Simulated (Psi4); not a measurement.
Energy and gradient calculation of AlH₃

AlH₃, multiplicity 3, SMILES [AlH3], computed with M06-L/def2-TZVPPD, UKS (Psi4 1.11).

The geometry is that of the parent species in another charge or spin state. The geometry comes from this level: PBE0-D4/def2-TZVP.

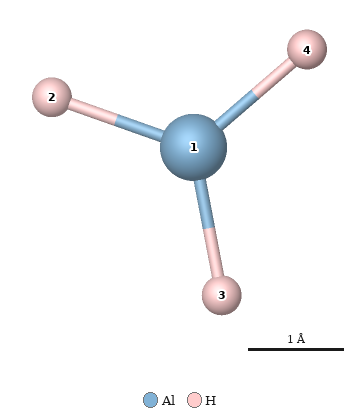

*The structure as given in the input (ball-and-stick view, seen on its broad side; atoms are numbered from 1 in the order of the input). Sticks mark near contacts.*

Bond lengths as drawn: Al–H 1.59 Å.

Summary:

| quantity | value |
| --- | --- |
| outcome | converged |
| total energy | −244.015403 hartree |
| basis functions | 99 |
| largest force | 1.753 eV/Å |
| ⟨S²⟩ | 2.008 |
| dipole moment | 0.96 D |
| hardware | 1 thread of Intel Xeon @ 2.50GHz (Skylake/Cascade Lake), 96 GiB of memory available, shared host |
| wall time | 6.3 min |
| peak memory | 1.1 GiB |

Further notes kept with the run: occupations held by overlap or a lasting level shift; may not be the lowest state.

Input file (run.py):
```python
import psi4

psi4.set_memory('2200 MB')
psi4.set_num_threads(1)
psi4.set_output_file('run.log', False)

mol = psi4.geometry("""
0 3
Al     0.02588925    -0.02796795    -0.00963760
H      1.19657458     1.26781726     2.42565245
H     -2.53374479    -1.57225214     0.19861022
H      1.41616076     0.21864131    -2.65298651
units bohr
symmetry c1
""")

psi4.set_options({
    'basis': 'def2-TZVPPD',
    'reference': 'uks',
    'puream': True,
    'e_convergence': 1e-09,
    'd_convergence': 1e-06,
    'scf_type': 'pk',
    'dft_radial_points': 99,
    'dft_spherical_points': 590,
    'maxiter': 150,
    'level_shift': 0.3,
    'level_shift_cutoff': 1e-09,
})

e, wfn = psi4.gradient("m06-l", return_wfn=True)
psi4.oeprop(wfn, "DIPOLE", "QUADRUPOLE", "WIBERG_LOWDIN_INDICES")
print('gradient / Eh bohr^-1')
print(e.np.round(6))
print(f'energy = {wfn.energy():.10f} Eh')
```

Command:
```bash
python run.py
```

The program's output:
```
[-0.01147717 -0.00663173  0.0020872 ]
 [ 0.00428842  0.00537109  0.01149792]
 [-0.00872564 -0.00153578  0.01653877]]

    h
    h
    h

    -----------------------------------------------------------------------

    Memory:     2.0 GiB
    Threads:    1
                ecpint, einsums, f̶o̶r̶t̶e̶, gauxc, gcp, g̶d̶m̶a̶, geometric, g̶p̶u̶_̶d̶f̶c̶c̶,
                i̶n̶t̶e̶g̶r̶a̶t̶o̶r̶x̶x̶, i̶p̶i̶, libefp, m̶d̶i̶, m̶p̶2̶d̶, m̶r̶c̶c̶, ooo,
                o̶p̶e̶n̶f̶e̶r̶m̶i̶o̶n̶p̶s̶i̶4̶, pcmsolver, p̶s̶i̶4̶f̶o̶c̶k̶c̶i̶, p̶s̶i̶x̶a̶s̶,
                p̶y̶e̶i̶n̶s̶u̶m̶s̶, r̶e̶s̶p̶, s̶i̶m̶i̶n̶t̶, s̶n̶s̶m̶p̶2̶,
                v̶2̶r̶d̶m̶_̶c̶a̶s̶s̶c̶f̶

gradient() will perform analytic gradient computation.

   => Loading Basis Set <=

    Name: DEF2-TZVPPD
    Role: ORBITAL
    Keyword: BASIS

         ---------------------------------------------------------
                                   SCF
                              UKS Reference
                        1 Threads,   2098 MiB Core
         ---------------------------------------------------------

  ==> Geometry <==

    Molecular point group: c1
    Full point group: C1

    Geometry (in Bohr), charge = 0, multiplicity = 3:

       Center              X                  Y                   Z               Mass
    ------------   -----------------  -----------------  -----------------  -----------------
         AL          -0.000044430940     0.000063472963    -0.000006346893    26.981538530000
         H            1.170640899060     1.295848682963     2.435283703107     1.007825032230
         H           -2.559678470940    -1.544220717037     0.208241473107     1.007825032230
         H            1.390227079060     0.246672732963    -2.643355256893     1.007825032230

  Running in c1 symmetry.

  Rotational constants: A =      4.43438  B =      4.43420  C =      2.21715 [cm^-1]
  Rotational constants: A = 132939.30178  B = 132934.09042  C =  66468.35582 [MHz]
  Nuclear repulsion =   13.592190812029287

  Charge       = 0
  Multiplicity = 3
  Electrons    = 16
  Nalpha       = 9
  Nbeta        = 7

  ==> Algorithm <==

  SCF Algorithm Type is PK.
  DIIS enabled.
  MOM disabled.
  Fractional occupation disabled.
  Guess Type is SAD.
  Energy threshold   = 1.00e-09
  Density threshold  = 1.00e-06
  Integral threshold = 1.00e-12

  ==> Primary Basis <==

  Basis Set: DEF2-TZVPPD
    Blend: DEF2-TZVPPD
    Number of shells: 37
    Number of basis functions: 99
    Number of Cartesian functions: 109
    Spherical Harmonics?: true
    Max angular momentum: 3

  ==> DFT Potential <==

   => LibXC <=

    Version 7.1.2

   => Composite Functional: M06-L <=

    M06-L Meta-GGA XC Functional

    Deriv               =              1
    GGA                 =           TRUE
    Meta                =           TRUE

    Exchange Hybrid     =          FALSE
    MP2 Hybrid          =          FALSE

   => Exchange Functionals <=

    1.0000   XC_MGGA_X_M06_L

   => Correlation Functionals <=

    1.0000   XC_MGGA_C_M06_L

   => LibXC Density Thresholds  <==

    XC_MGGA_C_M06_L:  1.00E-12
    XC_MGGA_X_M06_L:  1.00E-15

   => Molecular Quadrature <=

    Radial Scheme          =       TREUTLER
    Pruning Scheme         =           NONE
    Nuclear Scheme         =       TREUTLER

    Blocking Scheme        =         OCTREE
    BS radius alpha        =              1
    Pruning alpha          =              1
    Radial Points          =             99
    Spherical Points       =            590
    Total Points           =         226476
    Total Blocks           =           1681
    Max Points             =            256
    Max Functions          =             99
    Weights Tolerance      =       1.00E-15

  ==> Integral Setup <==

  Using in-core PK algorithm.
   Calculation information:
      Number of atoms:                   4
      Number of AO shells:              37
      Number of primitives:             56
      Number of atomic orbitals:       109
      Number of basis functions:        99

      Integral cutoff                 1.00e-12
      Number of threads:                 1

  Performing in-core PK
  Using 24507450 doubles for integral storage.
  We computed 247174 shell quartets total.
  Whereas there are 247456 unique shell quartets.

  ==> DiskJK: Disk-Based J/K Matrices <==

    J tasked:                  Yes
    K tasked:                   No
    wK tasked:                  No
    Memory [MiB]:              732
    Schwarz Cutoff:          1E-12

  Cached 50.0% of DFT collocation blocks in 0.714 [GiB].

  Minimum eigenvalue in the overlap matrix is 9.2960666262E-04.
  Reciprocal condition number of the overlap matrix is 1.5805207567E-04.
    Using symmetric orthogonalization.

  ==> Pre-Iterations <==

  SCF Guess: Superposition of Atomic Densities via on-the-fly atomic UHF (no occupation information).

   -------------------------
    Irrep   Nso     Nmo
   -------------------------
     A         99      99
   -------------------------
    Total      99      99
   -------------------------

  ==> Iterations <==

                        Total Energy        Delta E     RMS |[F,P]|

   @UKS iter SAD:  -243.77426295207263   -2.43774e+02   0.00000e+00
   @UKS iter   1:  -243.97649746039326   -2.02235e-01   2.73070e-03 DIIS/ADIIS/SHIFT
   @UKS iter   2:  -244.01191596703853   -3.54185e-02   1.21235e-03 DIIS/ADIIS/SHIFT
   @UKS iter   3:  -244.01441246769312   -2.49650e-03   2.88542e-04 DIIS/ADIIS/SHIFT
   @UKS iter   4:  -244.01516343809968   -7.50970e-04   9.94352e-05 DIIS/SHIFT
   @UKS iter   5:  -244.01528045436160   -1.17016e-04   5.15541e-05 DIIS/SHIFT
   @UKS iter   6:  -244.01532958296636   -4.91286e-05   2.77832e-05 DIIS/SHIFT
   @UKS iter   7:  -244.01534979961741   -2.02167e-05   1.50172e-05 DIIS/SHIFT
   @UKS iter   8:  -244.01535901013858   -9.21052e-06   1.13762e-05 DIIS/SHIFT
   @UKS iter   9:  -244.01536493397657   -5.92384e-06   9.42772e-06 DIIS/SHIFT
[... 99 lines of further cycles ...]
   @UKS iter 109:  -244.01540271962872   -3.81789e-10   1.57484e-06 DIIS/SHIFT
   @UKS iter 110:  -244.01540271789696    1.73176e-09   1.65179e-06 DIIS/SHIFT
   @UKS iter 111:  -244.01540271319220    4.70476e-09   1.81255e-06 DIIS/SHIFT
   @UKS iter 112:  -244.01540271364294   -4.50740e-10   1.80639e-06 DIIS/SHIFT
   @UKS iter 113:  -244.01540272391281   -1.02699e-08   1.51546e-06 DIIS/SHIFT
   @UKS iter 114:  -244.01540272976428   -5.85146e-09   1.36532e-06 DIIS/SHIFT
   @UKS iter 115:  -244.01540274365132   -1.38870e-08   8.02954e-07 DIIS/SHIFT
   @UKS iter 116:  -244.01540274924173   -5.59041e-09   5.35716e-07 DIIS/SHIFT
   @UKS iter 117:  -244.01540275200389   -2.76216e-09   4.04242e-07 DIIS/SHIFT
   @UKS iter 118:  -244.01540275189882    1.05075e-10   5.46637e-07 DIIS/SHIFT
  Energy and wave function converged.

  ==> Post-Iterations <==

   Electrons on quadrature grid:
      Nalpha   =    9.0000000119 ; deviation = 1.188e-08
      Nbeta    =    7.0000000067 ; deviation = 6.725e-09
      Ntotal   =   16.0000000186 ; deviation = 1.861e-08

   @Spin Contamination Metric:   7.712363131E-03
   @S^2 Expected:                2.000000000E+00
   @S^2 Observed:                2.007712363E+00
   @S   Expected:                1.000000000E+00
   @S   Observed:                1.000000000E+00

    Orbital Energies [Eh]
    ---------------------

    Alpha Occupied:

       1A    -55.763449     2A     -4.107285     3A     -2.616471
       4A     -2.614323     5A     -2.609997     6A     -0.460884
       7A     -0.363249     8A     -0.318641     9A     -0.124775

    Alpha Virtual:

      10A      0.270995    11A      0.305112    12A      0.319668
      13A      0.325721    14A      0.355090    15A      0.361666
      16A      0.383864    17A      0.396767    18A      0.398582
      19A      0.422632    20A      0.423838    21A      0.453561
      22A      0.462806    23A      0.472712    24A      0.478778
      25A      0.529458    26A      0.548503    27A      0.557780
      28A      0.578545    29A      0.579632    30A      0.601625
      31A      0.606212    32A      0.675338    33A      0.675597
      34A      0.701323    35A      0.726811    36A      0.741577
      37A      0.807513    38A      0.860923    39A      0.879781
      40A      0.989508    41A      1.011868    42A      1.016439
      43A      1.079748    44A      1.082464    45A      1.083738
      46A      1.092911    47A      1.141600    48A      1.144118
      49A      1.171605    50A      1.192546    51A      1.332922
      52A      1.355284    53A      1.368822    54A      1.387829
      55A      1.416998    56A      1.440819    57A      1.602601
      58A      1.752874    59A      1.759516    60A      1.793060
      61A      2.179043    62A      2.426570    63A      2.443438
      64A      3.139052    65A      3.252353    66A      3.281127
      67A      3.405299    68A      3.422571    69A      3.546247
      70A      3.571133    71A      3.572330    72A      3.575076
      73A      3.661777    74A      3.724329    75A      3.730899
      76A      3.757626    77A      3.778574    78A      3.890122
      79A      3.943267    80A      3.977506    81A      4.076708
      82A      4.093258    83A      4.153671    84A      4.183937
      85A      4.346251    86A      4.355237    87A      4.382877
      88A      4.470282    89A      4.484533    90A      4.490249
      91A      4.532790    92A      4.768810    93A      4.782922
      94A      4.984503    95A      5.056617    96A      8.854702
      97A      9.581742    98A     10.006914    99A     10.015686

    Beta Occupied:

       1A    -55.759411     2A     -4.104099     3A     -2.611059
       4A     -2.607996     5A     -2.606568     6A     -0.389505
       7A     -0.291720

    Beta Virtual:

       8A      0.009732     9A      0.240703    10A      0.322596
      11A      0.333148    12A      0.335334    13A      0.360326
      14A      0.392429    15A      0.398465    16A      0.416171
      17A      0.421057    18A      0.474320    19A      0.478663
      20A      0.489711    21A      0.527276    22A      0.542180
      23A      0.562093    24A      0.573344    25A      0.582758
      26A      0.586151    27A      0.586334    28A      0.603964
      29A      0.604578    30A      0.606329    31A      0.621491
      32A      0.692802    33A      0.702374    34A      0.745691
      35A      0.753151    36A      0.763773    37A      0.854916
      38A      0.899260    39A      0.904609    40A      1.022283
      41A      1.040694    42A      1.046394    43A      1.076172
      44A      1.092987    45A      1.114412    46A      1.131656
      47A      1.164049    48A      1.181584    49A      1.188143
      50A      1.208834    51A      1.381556    52A      1.388301
      53A      1.393383    54A      1.416089    55A      1.441351
      56A      1.459249    57A      1.636981    58A      1.770554
      59A      1.802483    60A      1.806660    61A      2.164139
      62A      2.421594    63A      2.448182    64A      3.236921
      65A      3.294181    66A      3.298244    67A      3.400371
      68A      3.424474    69A      3.539925    70A      3.623185
      71A      3.627959    72A      3.647046    73A      3.751576
      74A      3.769430    75A      3.795271    76A      3.843272
      77A      3.853823    78A      3.985929    79A      4.035025
      80A      4.045238    81A      4.143479    82A      4.180887
      83A      4.182641    84A      4.261213    85A      4.423057
      86A      4.424453    87A      4.478460    88A      4.504022
      89A      4.562977    90A      4.574655    91A      4.607653
      92A      4.874379    93A      4.898315    94A      5.093060
      95A      5.129440    96A      8.857133    97A      9.565564
      98A      9.999839    99A     10.013786

    Final Occupation by Irrep:
              A
    DOCC [     7 ]
    SOCC [     2 ]
    NA   [     9 ]
    NB   [     7 ]

  @UKS Final Energy:  -244.01540275189882

   => Energetics <=

    Nuclear Repulsion Energy =             13.5921908120292869
    One-Electron Energy =                -365.4144819190082671
    Two-Electron Energy =                 127.4616031204924980
    DFT Exchange-Correlation Energy =     -19.6547147654123222
    Empirical Dispersion Energy =           0.0000000000000000
    VV10 Nonlocal Energy =                  0.0000000000000000
    Total Energy =                       -244.0154027518988187

  UHF NO Occupations:
  HONO-2 :    7  A 1.9966001
  HONO-1 :    8  A 1.0000000
  HONO-0 :    9  A 1.0000000
  LUNO+0 :   10  A 0.0033999
  LUNO+1 :   11  A 0.0004383
  LUNO+2 :   12  A 0.0000127
  LUNO+3 :   13  A 0.0000082

Computation Completed

Properties will be evaluated at   0.000000,   0.000000,   0.000000 [a0]

Properties computed using the SCF density matrix

 Multipole Moments:

 ------------------------------------------------------------------------------------
     Multipole            Electronic (a.u.)      Nuclear  (a.u.)        Total (a.u.)
 ------------------------------------------------------------------------------------

 L = 1.  Multiply by 2.5417464519 to convert [e a0] to [Debye]
 Dipole X            :          0.1750191            0.0006119            0.1756310
 Dipole Y            :          0.0319724           -0.0008742            0.0310982
 Dipole Z            :         -0.3310245            0.0000874           -0.3309371
 Magnitude           :                                                    0.3759424

 ------------------------------------------------------------------------------------

	total time  =        366 seconds =       6.10 minutes

         ------------------------------------------------------------
                                   SCF GRAD
         ------------------------------------------------------------

  ==> Geometry <==

    Molecular point group: c1
    Full point group: C1

    Geometry (in Bohr), charge = 0, multiplicity = 3:

       Center              X                  Y                   Z               Mass
    ------------   -----------------  -----------------  -----------------  -----------------
         AL          -0.000044430940     0.000063472963    -0.000006346893    26.981538530000
         H            1.170640899060     1.295848682963     2.435283703107     1.007825032230
         H           -2.559678470940    -1.544220717037     0.208241473107     1.007825032230
         H            1.390227079060     0.246672732963    -2.643355256893     1.007825032230

  Nuclear repulsion =   13.592190812029287

  ==> Basis Set <==

  Basis Set: DEF2-TZVPPD
    Blend: DEF2-TZVPPD
    Number of shells: 37
    Number of basis functions: 99
    Number of Cartesian functions: 109
    Spherical Harmonics?: true
    Max angular momentum: 3

  ==> DirectJKGrad: Integral-Direct SCF Gradients <==

    Gradient:                    1
    J tasked:                  Yes
    K tasked:                   No
    wK tasked:                  No
    Integrals threads:           1
    Schwarz Cutoff:          1E-12

  ==> DFT Potential <==

   => LibXC <=

    Version 7.1.2

   => Composite Functional: M06-L <=

    M06-L Meta-GGA XC Functional

    Deriv               =              1
    GGA                 =           TRUE
    Meta                =           TRUE

    Exchange Hybrid     =          FALSE
    MP2 Hybrid          =          FALSE

   => Exchange Functionals <=

    1.0000   XC_MGGA_X_M06_L

   => Correlation Functionals <=

    1.0000   XC_MGGA_C_M06_L

   => LibXC Density Thresholds  <==

    XC_MGGA_C_M06_L:  1.00E-12
    XC_MGGA_X_M06_L:  1.00E-15

   => Molecular Quadrature <=

    Radial Scheme          =       TREUTLER
    Pruning Scheme         =           NONE
    Nuclear Scheme         =       TREUTLER

    Blocking Scheme        =         OCTREE
    BS radius alpha        =              1
    Pruning alpha          =              1
    Radial Points          =             99
    Spherical Points       =            590
    Total Points           =         226476
    Total Blocks           =           1681
    Max Points             =            256
    Max Functions          =             99
    Weights Tolerance      =       1.00E-15

  -Total Gradient:
     Atom            X                  Y                   Z
    ------   -----------------  -----------------  -----------------
       1        0.015885169386     0.002797272685    -0.030042317393
       2       -0.011477171944    -0.006631731355     0.002087204871
       3        0.004288419943     0.005371090430     0.011497923297
       4       -0.008725640375    -0.001535780038     0.016538766437

	total time  =         10 seconds =       0.17 minutes

Properties will be evaluated at   0.000000,   0.000000,   0.000000 [a0]
OEProp: No title given, name of density matrix used for the following properties is 'SCF alpha density'

 Multipole Moments:

 ------------------------------------------------------------------------------------
     Multipole            Electronic (a.u.)      Nuclear  (a.u.)        Total (a.u.)
 ------------------------------------------------------------------------------------

 L = 1.  Multiply by 2.5417464519 to convert [e a0] to [Debye]
 Dipole X            :          0.1750191            0.0006119            0.1756310
 Dipole Y            :          0.0319724           -0.0008742            0.0310982
 Dipole Z            :         -0.3310245            0.0000874           -0.3309371
 Magnitude           :                                                    0.3759424

 L = 2.  Multiply by 1.3450342976 to convert [e a0^2] to [Debye ang]
 Quadrupole XX       :        -22.3813887            9.8550853          -12.5263034
 Quadrupole XY       :         -4.9403874            5.8126131            0.8722257
 Quadrupole XZ       :          0.1035136           -1.3570526           -1.2535389
 Quadrupole YY       :        -17.9586029            4.1246889          -13.8339140
 Quadrupole YZ       :         -2.0815011            2.1821447            0.1006436
 Quadrupole ZZ       :        -23.5937126           12.9612982          -10.6324144
 Traceless XX        :         -1.0701539            0.8747278           -0.1954261
 Traceless YY        :          3.3526318           -4.8556686           -1.5030368
 Traceless ZZ        :         -2.2824779            3.9809407            1.6984629

 ------------------------------------------------------------------------------------

  Wiberg Bond Indices using Orthogonal Lowdin Orbitals:

  Total Bond Index:
  Irrep: 1 Size: 4 x 4

                 1                   2                   3                   4

    1     0.00000000000000     0.99988938565139     1.00014242866251     0.90176220598594
    2     0.99988938565139     0.00000000000000     0.16811435269405     0.19487715611636
    3     1.00014242866251     0.16811435269405     0.00000000000000     0.19469242412767
    4     0.90176220598594     0.19487715611636     0.19469242412767     0.00000000000000

  Alpha Contribution:
  Irrep: 1 Size: 4 x 4

                 1                   2                   3                   4

    1     0.00000000000000     0.61785322924938     0.61779563904434     0.66069068623650
    2     0.61785322924938     0.00000000000000     0.08685923374261     0.08636920031572
    3     0.61779563904434     0.08685923374261     0.00000000000000     0.08637478761125
    4     0.66069068623650     0.08636920031572     0.08637478761125     0.00000000000000

  Beta Contribution:
  Irrep: 1 Size: 4 x 4

                 1                   2                   3                   4

    1     0.00000000000000     0.38203615640201     0.38234678961818     0.24107151974944
    2     0.38203615640201     0.00000000000000     0.08125511895143     0.10850795580064
    3     0.38234678961818     0.08125511895143     0.00000000000000     0.10831763651642
    4     0.24107151974944     0.10850795580064     0.10831763651642     0.00000000000000

  Atomic Valences:

 #  #
 Irrep: 1
      1:    2.901794020299838
      2:    1.362880894461798
      3:    1.362949205484226
      4:    1.291331786229967
```

Standard output:
```
gradient / Eh bohr^-1
[[ 0.015885  0.002797 -0.030042]
 [-0.011477 -0.006632  0.002087]
 [ 0.004288  0.005371  0.011498]
 [-0.008726 -0.001536  0.016539]]
energy = -244.0154027519 Eh
```
